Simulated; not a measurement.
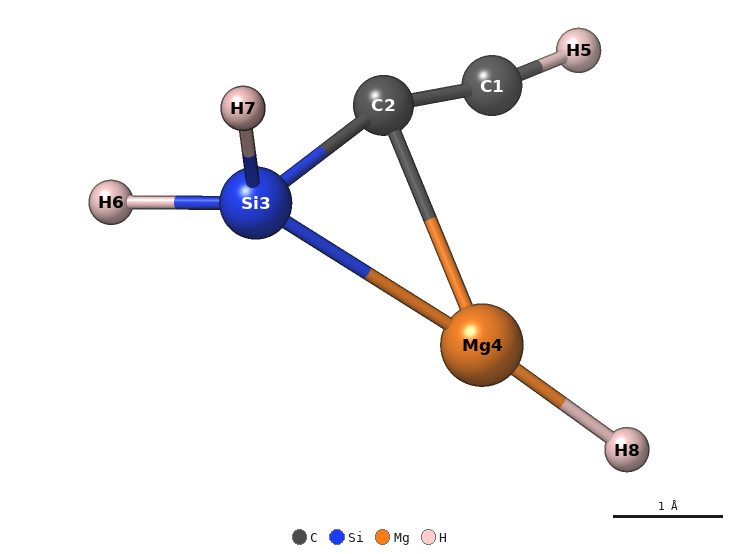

Atoms carry their numbers in the input. The geometry was computed by an optimisation with PBE-D4/def2-SVP. No frequency run is at hand to confirm it as a minimum.

Give the bond lengths.

| bond | length (Å) |
| --- | --- |
| C1–C2 | 1.247 |
| C1–H5 | 1.085 |
| C2–Si3 | 1.883 |
| C2–Mg4 | 2.432 |
| Si3–Mg4 | 2.575 |
| Si3–H6 | 1.508 |
| Si3–H7 | 1.508 |
| Mg4–H8 | 1.703 |

Run time: the calculation behind this (8 atoms in its input) took 21 s of wall time on 2 threads of Intel Xeon Platinum 8175M. The host was shared with other jobs. The program was a development build.
